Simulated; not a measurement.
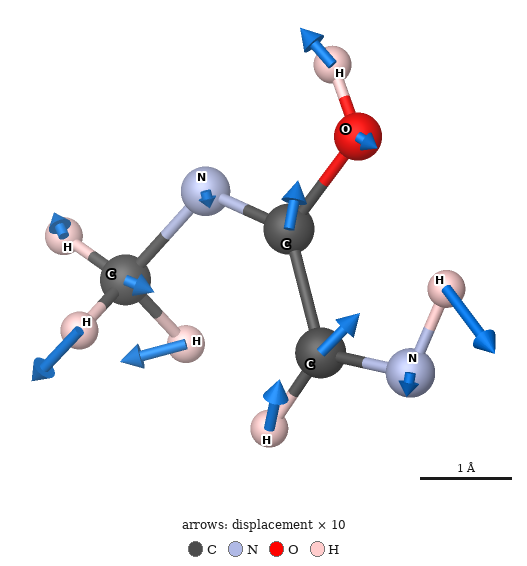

This is a relaxation of C$_{3}$H$_{6}$N$_{2}$O (coarse preliminary run). The starting structure is drawn; blue arrows show the displacements, magnified 10 times. The two geometries are superimposed by the best rigid fit.

Style: ball-and-stick. Shown from a free direction.

The start comes from a force field.

The calculation used RKS PBE-D4/def2-SVP.

The input:
```yaml
crystal:
  periodic: [false, false, false]
  atoms:
    - {symbol: C, position_ang: [0.467700, -1.675800, 0.750300]}
    - {symbol: N, position_ang: [1.080400, -0.422600, 0.280900]}
    - {symbol: C, position_ang: [0.320800, 0.518400, -0.207300]}
    - {symbol: O, position_ang: [1.020900, 1.647100, -0.621300]}
    - {symbol: C, position_ang: [-1.140900, 0.566600, -0.382300]}
    - {symbol: N, position_ang: [-1.729700, 1.627600, -0.870700]}
    - {symbol: H, position_ang: [1.199600, -2.328300, 1.117700]}
    - {symbol: H, position_ang: [-0.073000, -2.113200, -0.085300]}
    - {symbol: H, position_ang: [-0.268300, -1.406500, 1.603800]}
    - {symbol: H, position_ang: [1.904400, 1.523200, -0.451200]}
    - {symbol: H, position_ang: [-1.725700, -0.305900, -0.020400]}
    - {symbol: H, position_ang: [-0.979200, 2.314300, -1.080100]}
basis:
  gaussian: {orbitals: def2-SVP}
hamiltonian: {xc: pbe, dispersion: d4}
relax: {f_tol: 0.03, max_steps: 200}
```

Run as
```bash
dft run in.yaml --threads 4 --pin off --events-out ev --progress --plain --max-ram 10444MiB
```

Atoms of which element are displaced furthest, and by how much?

Hydrogen: up to 0.11 Å, against 0.06 Å for carbon.

What did the optimiser do to the structure, and how much energy did it gain?

The atom that moves furthest after the best rigid fit is H12 (0.11 Å). Largest moves by element: H 0.11 Å, C 0.06 Å, N 0.03 Å, O 0.03 Å. Some distances before and after: O4–H10 0.908 → 0.982 Å, C1–H7 1.047 → 1.108 Å, C1–H9 1.159 → 1.114 Å, C3–O4 1.391 → 1.358 Å. Bond angles that change, for instance: N2–C3–O4 113.8° → 119.5°, N2–C1–H8 107.7° → 112.9°, C3–C5–N6 121.2° → 125.9°. After 6 geometry steps the energy has fallen by 10.4 kcal/mol. Largest force component: 5.6 eV/Å at the start, 0.019 eV/Å at the end.

Run time: the run behind this (12 atoms in its input) took 10 s of wall time on 4 threads of Arm Neoverse V1. The host was shared, and the program was a development build.
